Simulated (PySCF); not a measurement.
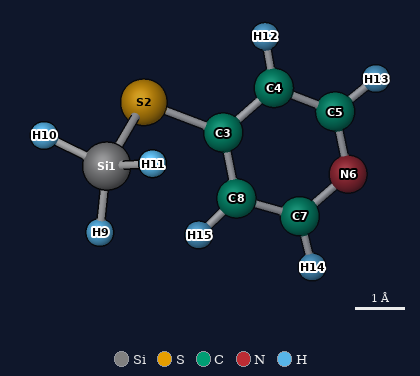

Figure 1. The structure as given in the input (ball-and-stick view, seen at a tilt; atoms are numbered from 1 in the order of the input).

Run report: C5H7NSSi, NMR shielding calculation

The run: NMR shielding calculation of C5H7NSSi. Method and program: GIAO PBE0/pcSseg-1 NMR shielding, non-relativistic, gas phase (PySCF 2.14.0).

The geometry comes from this level: GFN2-xTB, NEB image 2 of 0 to 8. It belongs to a series of runs on one base structure; here: NEB image 2 of 0 to 8. Figures and captions count atoms from 1; the log counts them from 0 in places.

Input file:
```
{"job": {"kind": "nmr", "xc": "PBE0", "basis": "pcSseg-1", "pop": false}, "charge": 0, "multiplicity": 1}
Si     2.877700     0.482400     0.086000
S      1.547600    -1.052400     0.798300
C     -0.066400    -0.519500     0.292800
C     -1.117600    -0.641000     1.194700
C     -2.387100    -0.281300     0.775600
N     -2.655700     0.171100    -0.437000
C     -1.651800     0.282100    -1.289000
C     -0.340500    -0.046200    -0.983200
H      2.862100     0.536000    -1.370900
H      4.144100     0.005600     0.610300
H      2.429600     1.742900     0.662300
H     -0.937200    -1.009300     2.191500
H     -3.233600    -0.359600     1.445200
H     -1.912200     0.647400    -2.273700
H      0.436800     0.049800    -1.724800
```

The first line tells a small driver script what to run in PySCF; the rest is the geometry in Å.

Run on 1 CPU thread, shared host.

Launch command:
```bash
OMP_NUM_THREADS=1 python <driver script> task.json out
```

Log:
```
coarse grid: 14080 points
cycle   1  E = -936.4905912432  dE =  1.283e+00  |g| = 3.382e-01  |ddm| = 3.868e+00
cycle   2  E = -936.4821983715  dE =  8.393e-03  |g| = 4.115e-01  |ddm| = 9.393e-01
cycle   3  E = -936.5202266953  dE = -3.803e-02  |g| = 9.342e-02  |ddm| = 5.098e-01
cycle   4  E = -936.5217990926  dE = -1.572e-03  |g| = 4.540e-02  |ddm| = 1.302e-01
cycle   5  E = -936.5223275312  dE = -5.284e-04  |g| = 9.644e-03  |ddm| = 6.214e-02
cycle   6  E = -936.5223487152  dE = -2.118e-05  |g| = 3.573e-03  |ddm| = 1.269e-02
cycle   7  E = -936.5223515524  dE = -2.837e-06  |g| = 7.851e-04  |ddm| = 3.469e-03
final grid: 128312 points
cycle   8  E = -936.5693619444  dE = -2.751e-05  |g| = 7.579e-03  |ddm| = 3.855e-02
cycle   9  E = -936.5693535471  dE =  8.397e-06  |g| = 9.393e-03  |ddm| = 1.994e-02
cycle  10  E = -936.5693765724  dE = -2.303e-05  |g| = 8.248e-04  |ddm| = 1.206e-02
cycle  11  E = -936.5693767120  dE = -1.397e-07  |g| = 4.073e-04  |ddm| = 1.215e-03
cycle  12  E = -936.5693767498  dE = -3.773e-08  |g| = 8.160e-05  |ddm| = 4.630e-04
cycle  13  E = -936.5693767511  dE = -1.325e-09  |g| = 4.318e-05  |ddm| = 1.424e-04
cycle  14  E = -936.5693767516  dE = -4.782e-10  |g| = 1.084e-05  |ddm| = 5.258e-05
```

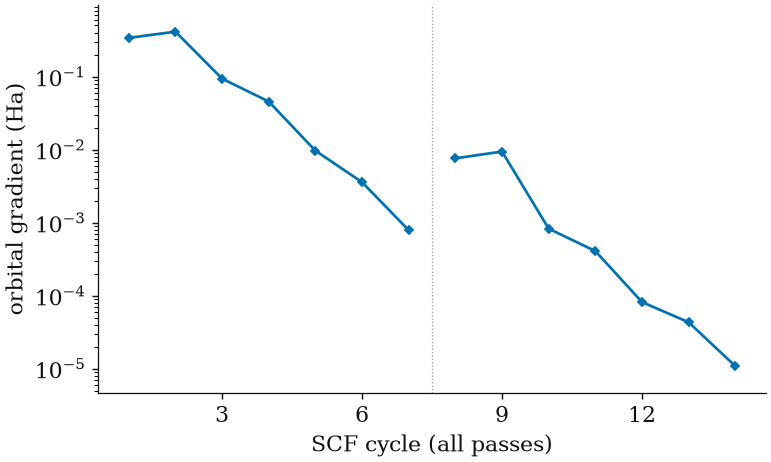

Figure 2. Convergence of the self-consistent field: orbital gradient against the SCF cycle. The dotted line marks the change from a coarse to the final integration grid. The first 7 cycles use a coarse grid, the final grid takes over at cycle 8, and the field converges after 14 cycles in all.

```
converged SCF energy = -936.5693767516

GIAO shielding tensors (ppm)
atom      isotropic    diamagn.    paramagn.     s11        s22        s33       span
  0 Si     405.615     879.724    -474.110    367.596    399.193    450.055     82.459
  1 S      604.441    1058.486    -454.046    424.795    499.267    889.260    464.465
  2 C       33.746     262.584    -228.838    -65.159      7.241    159.156    224.315
  3 C       54.613     254.010    -199.397    -54.453     59.345    158.949    213.402
  4 C       31.297     250.860    -219.563    -75.972     25.941    143.921    219.893
  5 N      -85.085     331.487    -416.572   -401.075   -165.786    311.608    712.683
  6 C       31.344     251.050    -219.706    -77.101     26.992    144.141    221.241
  7 C       56.659     257.078    -200.419    -53.775     57.207    166.545    220.319
  8 H       26.722      29.742      -3.020     22.586     25.416     32.163      9.577
  9 H       27.129      28.514      -1.385     23.421     24.944     33.021      9.600
 10 H       27.080      29.360      -2.280     23.196     25.552     32.490      9.294
 11 H       24.182      32.641      -8.459     20.765     21.822     29.959      9.194
 12 H       22.915      28.612      -5.697     18.915     22.744     27.086      8.172
 13 H       22.922      29.698      -6.777     18.879     22.510     27.377      8.498
 14 H       24.289      34.570     -10.280     20.243     22.218     30.407     10.164
```

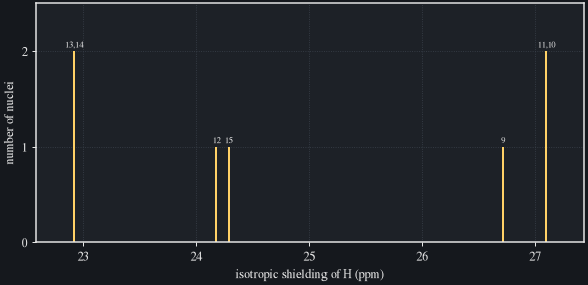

Figure 3. Isotropic shieldings of the hydrogen nuclei in this fixed geometry, labelled by atom number; shielding grows to the right, so chemical shift grows to the left. The least shielded is H13 (22.9 ppm), the most shielded H10 (27.1 ppm).

Summary:

```csv
quantity,value
outcome,converged
total energy,−936.569377 hartree
HOMO,−7.11 eV
LUMO,−1.07 eV
dipole moment,2.29 D
"isotropic shielding, Si",405.6 ppm
"isotropic shielding, S",604.4 ppm
"isotropic shielding, C",31.3 to 56.7 ppm
"isotropic shielding, N",−85.1 ppm
"isotropic shielding, H",22.9 to 27.1 ppm
wall time,63 s
peak memory,0.9 GiB
```

Hardware: one thread of Intel Xeon at 2.5 GHz. The machine was shared with other jobs.
